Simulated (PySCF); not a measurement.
# C9H12O: NMR shielding calculation

The run: NMR shielding calculation of C9H12O. Method and program: GIAO PBE0/pcSseg-1 NMR shielding, non-relativistic, gas phase (PySCF 2.14.0).

The geometry comes from this level: GFN2-xTB. Figures and captions count atoms from 1; the log counts them from 0 in places.

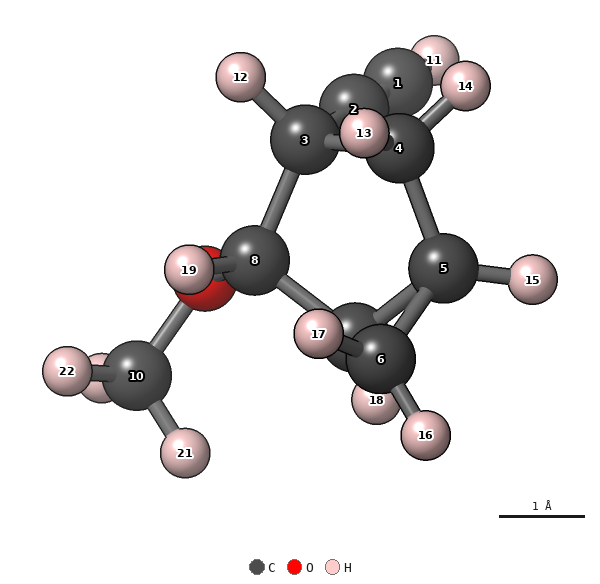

**Figure 1.** The structure (ball-and-stick view, seen at a tilt; atoms are numbered from 1 in the order of the input). Bond lengths as drawn: C–C 1.20 to 1.55 Å, C–H 1.05 to 1.11 Å and C–O 1.40 to 1.41 Å.

Input:
```
{"job": {"xc": "PBE0", "basis": "pcSseg-1", "kind": "nmr", "pop": false}, "charge": 0, "multiplicity": 1}
C      2.807571    -0.384323     1.471096
C      1.613726    -0.342844     1.410025
C      0.165359    -0.351511     1.328161
C     -0.327824    -1.741064     0.873819
C     -0.277194    -1.684688    -0.642997
C     -1.460219    -1.088701    -1.345203
C     -0.260502    -0.241510    -1.054750
C     -0.309306     0.612749     0.211581
O      0.513548     1.753071     0.175292
C     -0.001266     2.799643    -0.604287
H      3.854618    -0.396891     1.528866
H     -0.240658    -0.061760     2.301616
H     -1.347070    -1.913830     1.226776
H      0.312426    -2.528294     1.269526
H      0.319276    -2.425550    -1.153957
H     -1.645423    -1.377729    -2.369447
H     -2.360976    -0.911852    -0.774503
H      0.363096     0.120430    -1.858466
H     -1.350283     0.923292     0.418018
H      0.707968     3.620652    -0.521134
H     -0.105009     2.514793    -1.657513
H     -0.982271     3.125304    -0.233365
```

The first line tells a small driver script what to run in PySCF; the rest is the geometry in Å.

Run as:
```bash
OMP_NUM_THREADS=1 python <driver script> task.json out
```

Log:
```
coarse grid: 18304 points
cycle   1  E = -424.5639273612  dE =  1.658e+00  |g| = 6.406e-01  |ddm| = 4.348e+00
cycle   2  E = -424.5166112654  dE =  4.732e-02  |g| = 8.347e-01  |ddm| = 1.612e+00
cycle   3  E = -424.6523011149  dE = -1.357e-01  |g| = 1.146e-01  |ddm| = 9.924e-01
cycle   4  E = -424.6544670624  dE = -2.166e-03  |g| = 3.852e-02  |ddm| = 1.261e-01
cycle   5  E = -424.6547749268  dE = -3.079e-04  |g| = 1.111e-02  |ddm| = 4.665e-02
cycle   6  E = -424.6547953562  dE = -2.043e-05  |g| = 6.194e-03  |ddm| = 1.356e-02
cycle   7  E = -424.6548039798  dE = -8.624e-06  |g| = 1.729e-03  |ddm| = 5.482e-03
final grid: 176544 points
cycle   8  E = -424.7283058675  dE = -5.751e-05  |g| = 1.383e-02  |ddm| = 6.067e-02
cycle   9  E = -424.7282512319  dE =  5.464e-05  |g| = 2.129e-02  |ddm| = 3.173e-02
cycle  10  E = -424.7283453032  dE = -9.407e-05  |g| = 3.403e-03  |ddm| = 2.014e-02
cycle  11  E = -424.7283480005  dE = -2.697e-06  |g| = 7.482e-04  |ddm| = 2.657e-03
cycle  12  E = -424.7283481230  dE = -1.225e-07  |g| = 2.225e-04  |ddm| = 9.022e-04
cycle  13  E = -424.7283481329  dE = -9.917e-09  |g| = 5.011e-05  |ddm| = 2.453e-04
cycle  14  E = -424.7283481334  dE = -4.904e-10  |g| = 1.376e-05  |ddm| = 6.508e-05
```

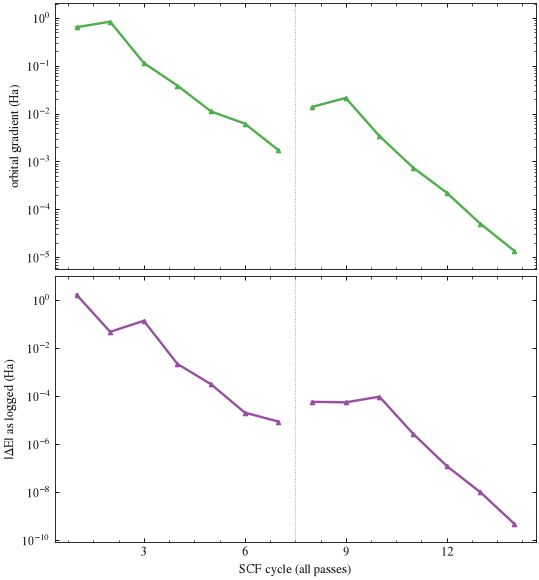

**Figure 2.** Convergence of the self-consistent field: orbital gradient and size of the energy change against the SCF cycle. The dotted line marks the change from a coarse to the final integration grid. The first 7 cycles use a coarse grid, the final grid takes over at cycle 8, and the field converges after 14 cycles in all.

```
converged SCF energy = -424.7283481334

GIAO shielding tensors (ppm)
atom      isotropic    diamagn.    paramagn.     s11        s22        s33       span
  0 C      109.306     260.447    -151.141     35.040     44.857    248.019    212.979
  1 C       95.667     262.325    -166.658    -11.367      4.113    294.256    305.623
  2 C      139.368     242.891    -103.522    102.583    154.233    161.289     58.706
  3 C      147.227     247.492    -100.265    129.180    148.158    164.343     35.163
  4 C      164.555     252.245     -87.689    118.907    162.667    212.092     93.185
  5 C      164.015     254.810     -90.795    140.630    157.531    193.884     53.254
  6 C      161.285     247.759     -86.474    123.974    147.987    211.892     87.918
  7 C       94.237     242.473    -148.236     68.376     83.484    130.852     62.475
  8 O      285.780     395.604    -109.824    248.831    278.735    329.773     80.942
  9 C      126.454     243.179    -116.725     93.820    102.324    183.219     89.400
 10 H       30.218      35.562      -5.344     24.792     25.108     40.754     15.961
 11 H       28.677      28.508       0.169     24.544     26.439     35.048     10.504
 12 H       30.332      29.757       0.575     25.089     28.857     37.052     11.963
 13 H       29.499      29.598      -0.099     25.063     27.807     35.627     10.564
 14 H       30.057      31.435      -1.379     23.602     26.749     39.819     16.217
 15 H       30.699      30.819      -0.120     25.091     25.844     41.162     16.071
 16 H       31.939      32.103      -0.164     26.291     30.811     38.715     12.424
 17 H       30.150      31.994      -1.844     24.127     27.856     38.468     14.341
 18 H       28.541      32.246      -3.705     25.267     28.624     31.732      6.465
 19 H       27.713      27.818      -0.106     23.290     25.165     34.683     11.393
 20 H       28.068      29.338      -1.271     23.926     26.213     34.063     10.137
 21 H       28.416      28.298       0.117     24.704     25.512     35.031     10.328
```

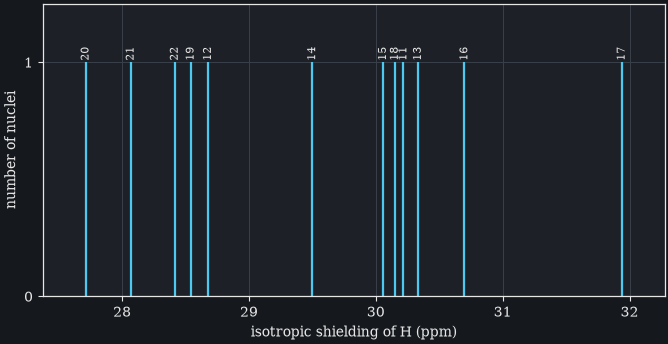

**Figure 3.** Isotropic shieldings of the hydrogen nuclei in this fixed geometry, labelled by atom number; shielding grows to the right, so chemical shift grows to the left. The least shielded is H20 (27.7 ppm), the most shielded H17 (31.9 ppm).

Key numbers:

| quantity | value |
| --- | --- |
| outcome | converged |
| total energy | −424.728348 hartree |
| HOMO | −7.19 eV |
| LUMO | 1.10 eV |
| dipole moment | 1.77 D |
| isotropic shielding, C | 94.2 to 164.6 ppm |
| isotropic shielding, O | 285.8 ppm |
| isotropic shielding, H | 27.7 to 31.9 ppm |
| hardware | 1 CPU thread, shared host |
| wall time | 44 s |
| peak memory | 1.1 GiB |

Hardware used: one thread of Arm Neoverse V1. The machine was shared with other jobs.
